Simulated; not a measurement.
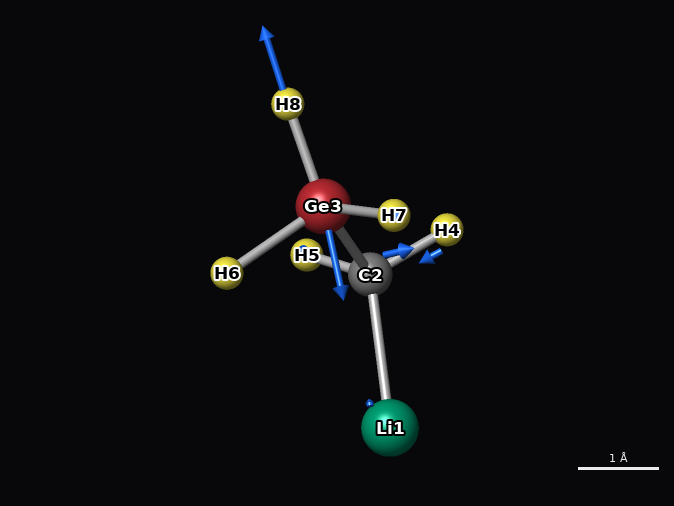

Arrows show the forces on the atoms, 0.2 Å of arrow for 1 eV/Å; forces under a tenth of the largest aren't drawn. Level of theory: HSE06 (plane-wave form)-D4/def2-TZVPP.

### Which bond do the forces act along most?

Ge3–H8, now 1.370 Å: the forces push its atoms apart, so a first step downhill lengthens it.

List the force components in the frame of the picture (x right, y up, z towards the viewer), in eV/Å.

```tsv
atom	Fx	Fy	Fz
Li1	−0.08	0.48	−0.16
C2	1.92	0.44	0.95
Ge3	0.96	−4.47	0.80
H4	−1.46	−0.80	−0.07
H5	−0.12	0.15	−0.63
H6	0.00	0.13	−0.13
H7	0.09	−0.02	−0.65
H8	−1.31	4.09	−0.11
```

The run behind this (8 atoms in its input) took 1.9 s on 4 threads (processor not recorded). The program was a development build.
